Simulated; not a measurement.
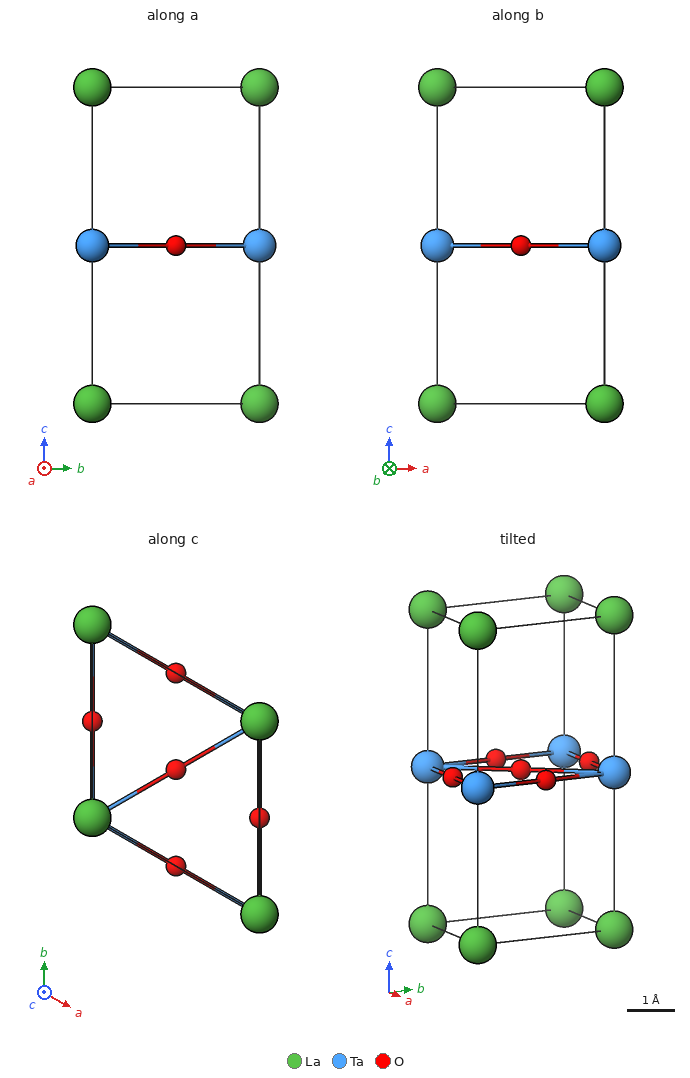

Drawn in the ball-and-stick manner and seen along the a axis, along the b axis, along the c axis and slightly off an axis. The frame is the conventional unit cell; atoms at its boundary are shown with their periodic copies.

Lattice parameters: a = 4.1727 Å, b = 4.1727 Å, c = 6.8412 Å, α = 90.000°, β = 90.000°, γ = 120.000°.

Turn the picture into a CIF with its space group and independent sites.

Answer.
```cif
data_structure
_symmetry_space_group_name_H-M 'P 6/m m m'
_symmetry_Int_Tables_number 191
_cell_length_a 4.1727
_cell_length_b 4.1727
_cell_length_c 6.8412
_cell_angle_alpha 90.000
_cell_angle_beta 90.000
_cell_angle_gamma 120.000
_cell_volume 103.16
loop_
_atom_site_label
_atom_site_type_symbol
_atom_site_symmetry_multiplicity
_atom_site_Wyckoff_symbol
_atom_site_fract_x
_atom_site_fract_y
_atom_site_fract_z
_atom_site_occupancy
La1 La 1 a 0.0000 0.0000 0.0000 1
Ta1 Ta 1 b 0.0000 0.0000 0.5000 1
O1 O 3 g 0.5000 0.0000 0.5000 1
```

The structure was taken from a random cell made by a generator, so it need not be a real form of the compound. Earlier steps of the study may have refined or changed the cell and positions. The program was used for an electronic-structure calculation on it.

Cost: the PBE single point behind this (5 atoms in its input) took 22 s of wall time on one thread of Arm Neoverse V2, with a peak memory of 0.43 GiB. Command: `dft run input.yaml --threads 1 --pin off --max-ram 2560MiB --backend cpu --events-out ev --progress --plain --runs-dir out`. The host was shared with other jobs. The program was a development build.
